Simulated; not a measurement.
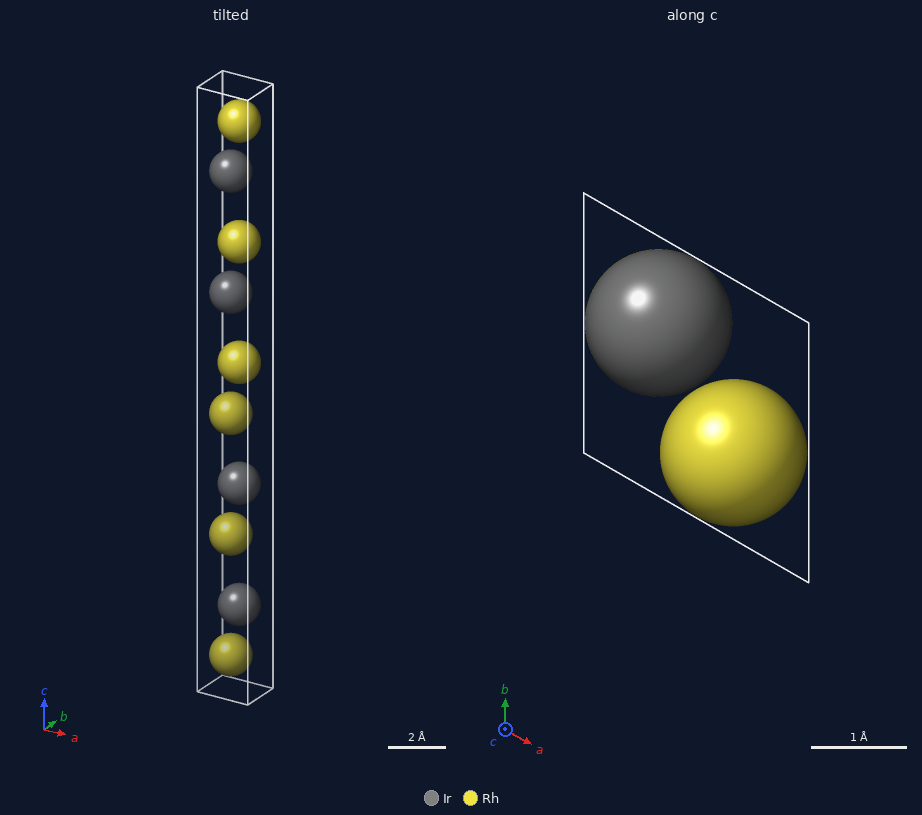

Crystal structure, spheres-only style, seen slightly off an axis and along the c axis. The conventional unit cell is drawn as a box.

Ir₂Rh₃, space group P6_3/mmc (No. 194), a = 2.735 Å, b = 2.735 Å, c = 22.028 Å, α = 90.00°, β = 90.00°, γ = 120.00°. The model was built from a structure type filled with these elements by a generator (whether the compound takes this form wasn't checked). Earlier steps of the study, as a rule a relaxation of our own, may have changed the cell and positions, so they can lie some per cent off the listed ones. It was run through an electronic-structure code as a DFT input.

This one geometry was computed with an electronic-structure code (DFT, plane waves, PAW) at three levels of theory: PBEsol, PBE and r2SCAN.

> Which level gives the highest pressure at this volume, and what does that say about its equilibrium volume?

Highest: PBE (0.0 GPa), which points to the largest equilibrium volume. Lowest, with the smallest volume: PBEsol (-10.7 GPa). Levels within 0.5 GPa of each other can't be told apart.

> How does the band gap change with the level of theory?

All levels give a metal.

> Collect the results in a table.

| level | cutoff (eV) | k-mesh of the run's cell | gap (eV) | pressure (GPa) |
| --- | --- | --- | --- | --- |
| PBEsol | 420 | 18×18×2 | metal | -10.7 |
| PBE | 420 | 18×18×2 | metal | 0.0 |
| r2SCAN | 500 | 18×18×2 | metal | -6.7 |

Gaps are taken on the k-mesh, the band path or extra points of each run.

Wall times with 10 atoms in the input: PBEsol single point, 82 s; PBE single point, 85 s; r2SCAN single point, 2.3 min. They ran on 4 threads of Arm Neoverse V1. Launch command: `dft run input.yaml --threads 4 --pin off --max-ram 8192MiB --backend cpu --events-out ev --progress --plain --runs-dir out`. Each time covers all that its run computed. The hosts were shared, and the program was a development build.
